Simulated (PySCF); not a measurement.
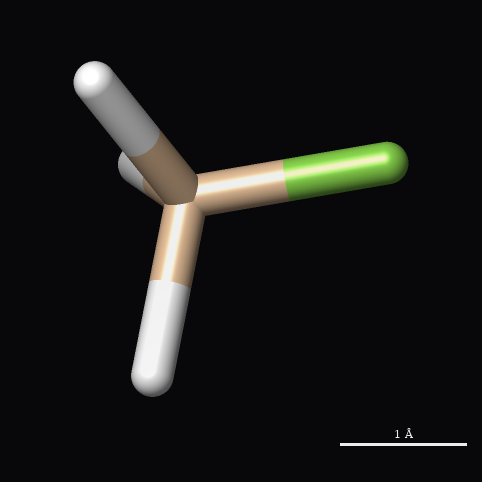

Stick drawing of a structure. Colours: fluorine green, silicon light orange, hydrogen white.

The computed structure is the end point of a PBE0-D3(BJ)/def2-SVP optimisation. No frequency run is at hand to confirm it as a minimum.

What does the picture show?

The molecule is FH3Si. Its SMILES string is `F[SiH3]`. Among its groups: Si–H bond. The point group is C3v. Coordination: 1 Si tetrahedral.

Run time: the PBE0-D3(BJ)/def2-SVP geometry optimisation behind this (5 atoms in its input) took 2.1 s on one thread of Arm Neoverse V1, with a peak memory of 0.27 GiB. The host was shared with other jobs.
